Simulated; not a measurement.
H4O3Si (SMILES O[SiH](O)O)

| atom | x (Å) | y (Å) | z (Å) |
| --- | --- | --- | --- |
| O | 0.1500 | 1.8544 | 1.9708 |
| O | 2.7677 | 2.1855 | 1.4746 |
| O | 1.4564 | 0.5872 | -0.1273 |
| Si | 1.5214 | 1.1022 | 1.4490 |
| H | 0.0077 | 2.7454 | 1.6356 |
| H | 1.6931 | -0.0428 | 2.3719 |
| H | 3.3999 | 2.0961 | 0.7553 |
| H | 0.8638 | -0.1427 | -0.3268 |

Geometry: PBE0-D3(BJ)/def2-SVP.

All numbers below come from isolated molecule in a Gaussian basis; Kohn-Sham density functional theory, functional PBE0.

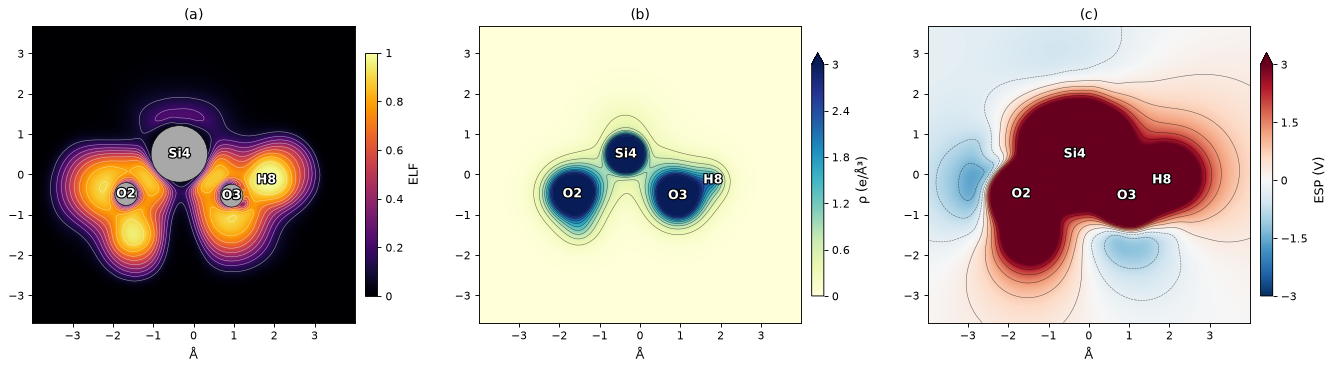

Figure 1. (a) electron localisation function; (b) electron density; (c) electrostatic potential on the plane of atoms O2, Si4 and O3. Grey discs cover the atomic cores in the ELF map.

### What does the map show?

- The plane passes through O, Si and H nuclei.
- Si–O (1.65 Å): ρ is about 1.2 e/Å³ halfway; the ELF peaks at about 0.90 between the atoms; a shared but strongly polarised pair.
- O–H (0.96 Å): the density is about 3.7 e/Å³ at the midpoint; the ELF climbs to about 1 towards the hydrogen, as it does in any bond to H: an ordinary covalent bond to hydrogen.
- The ELF also peaks beside O3 and O2, away from the bonds: lone-pair regions.
- In this plane, outside the dense part of the molecule, the potential is most negative (−1.6 V) near O2.

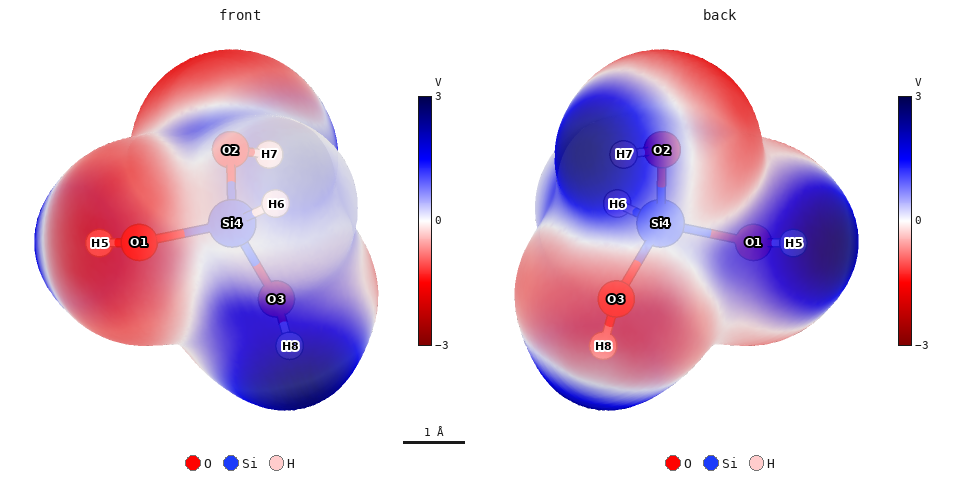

Figure 2. The molecular electrostatic potential painted on the density surface at 0.002 e/bohr³, seen from the front and from behind; the colour scale runs from red (negative) to blue (positive).

### Describe the electrostatic potential map.

The most negative region (about −1.3 V) lies over O1 and O2, the most positive (about +2.8 V) over H8.

### What dipole moment does the calculation give?

Its dipole moment is 1.53 D.

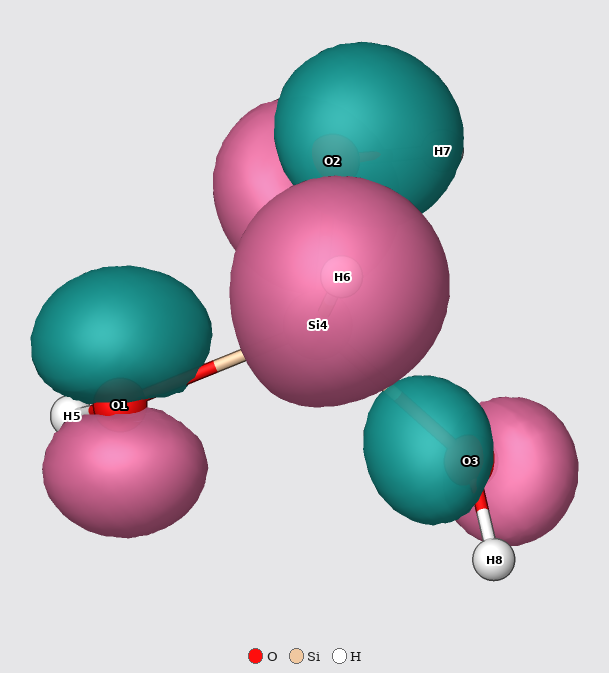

Figure 3. The HOMO at ±0.15 Å⁻³ᐟ² (teal and pink are the two phases), seen at an oblique angle.

### Where does this orbital lie, and at what energy?

Its weight (Hirshfeld) is mainly on O2 (about 30 %), O1 (about 20 %), H6 (about 15 %), Si4 (about 15 %) and O3 (about 10 %). Its energy is −9.16 eV.

Run time: the run behind this (8 atoms in its input) took 7.5 s on 2 threads of Arm Neoverse N1. Launch command: `dft run input.yaml --threads 2 --pin off --max-ram 4350MiB --events-out events.jsonl --progress --plain --runs-dir runs`. The host was shared, so the time is rough. The program was a development build.
